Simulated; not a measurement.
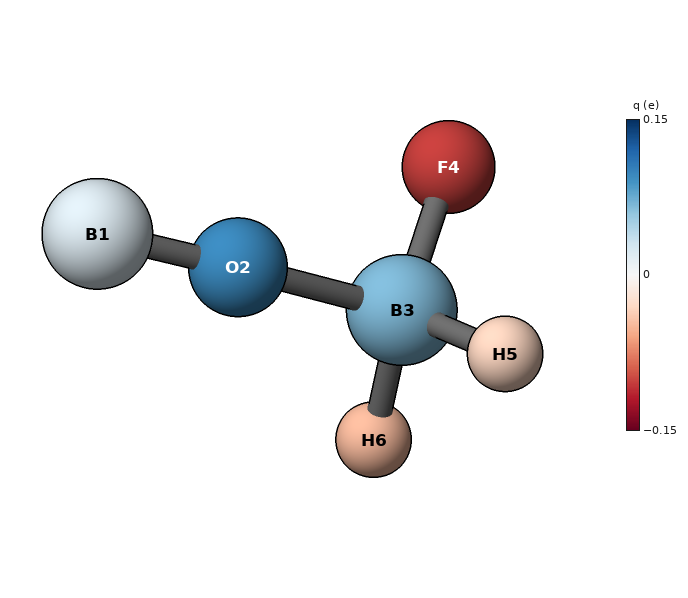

Atoms are coloured by their Mulliken charges. State: neutral, doublet. Computed geometry: PBE-D4/def2-SVP optimisation. No frequency run is at hand to confirm it as a minimum. Method: UKS PBE-D4/def2-SVP.

Give the Mulliken charges atom by atom.

```
atom  value (e)
  B1       0.02
  O2       0.10
  B3       0.07
  F4      −0.10
  H5      −0.03
  H6      −0.05
```

Mulliken values depend strongly on the basis set and can even reverse the polarity of a bond.

Cost: the run behind this (6 atoms in its input) took 24 s of wall time on 2 threads of Arm Neoverse V1. The host was shared, so the time is rough. The program was a development build.
